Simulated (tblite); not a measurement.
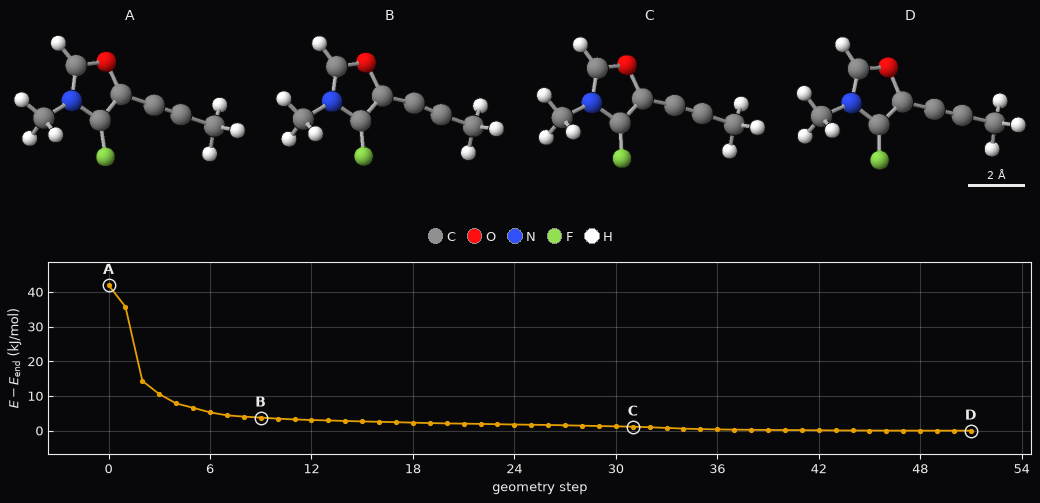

Frames of a relaxation of C7H7FNO (charge +1), marked on the history of the run. The picture is a ball-and-stick view, seen at a tilt.

Level of theory: tblite 0.8.0, GFN2-xTB geometry optimisation, gas phase. 

Question: What happens along the run?

Answer: The largest move after the best rigid fit is that of a C atom, 0.27 Å. Largest moves by element: C 0.27 Å, F 0.27 Å, H 0.25 Å, O 0.22 Å, N 0.08 Å. Near-neighbour distances that change, for instance: C–C 1.482 → 1.424 Å, C–C 1.447 → 1.392 Å, C–O 1.312 → 1.360 Å, C–F 1.351 → 1.307 Å. Among the angles between lasting bonds that change: C–C–C 121.0° → 131.6°, C–C–O 129.5° → 122.4°, N–C–H 115.9° → 109.7°. After 51 geometry steps the energy has fallen by 42.0 kJ/mol. From step 0 to 9: an H atom moves most (0.09 Å), energy −38.2 kJ/mol. From step 9 to 31: an H atom moves most (0.14 Å), energy −2.62 kJ/mol. From step 31 to 51: a C atom moves most (0.14 Å), energy −1.14 kJ/mol.

```tsv
step	E − E(0), kJ/mol
0	0.00
1	-6.26
2	-27.64
3	-31.44
4	-34.14
5	-35.39
6	-36.71
7	-37.57
8	-37.95
9	-38.23
10	-38.52
12	-38.92
14	-39.19
16	-39.44
19	-39.81
21	-39.97
23	-40.14
25	-40.29
27	-40.45
29	-40.66
32	-41.00
34	-41.40
36	-41.64
38	-41.75
40	-41.81
42	-41.88
45	-41.96
47	-41.98
49	-41.99
51	-42.00
```
